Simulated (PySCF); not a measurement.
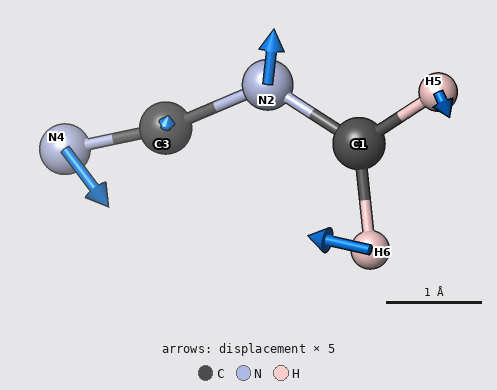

This is a relaxation of C2H2N2. The starting structure is drawn; blue arrows show the displacements, 5 times their true length. The two geometries are superimposed by the best rigid fit.

Style: ball-and-stick. Shown at a tilt.

The start comes from GFN2-xTB. Its atoms were then displaced at random by about 0.01 Å.

These are results of PySCF, PBE0-D3(BJ)/def2-TZVP geometry optimisation, gas phase, not measurements. 

> What happened in the run?

The energy falls by 22.2 kJ/mol in 6 geometry steps. N4 moves most after the best rigid fit: 0.16 Å. Largest moves by element: N 0.16 Å, H 0.15 Å, C 0.03 Å. Some distances before and after: C1–N2 1.225 → 1.269 Å, C3–N4 1.198 → 1.155 Å, N2–C3 1.296 → 1.334 Å, C1–H6 1.125 → 1.092 Å. Bond angles that change, for instance: C1–N2–C3 129.0° → 120.1°, N2–C3–N4 169.9° → 174.7°, H5–C1–H6 114.9° → 118.6°.

The PBE0-D3(BJ)/def2-TZVP geometry optimisation behind this (6 atoms in its input) took 49 s of wall time on one thread of Arm Neoverse N1, with a peak memory of 0.54 GiB. The host was shared with other jobs.
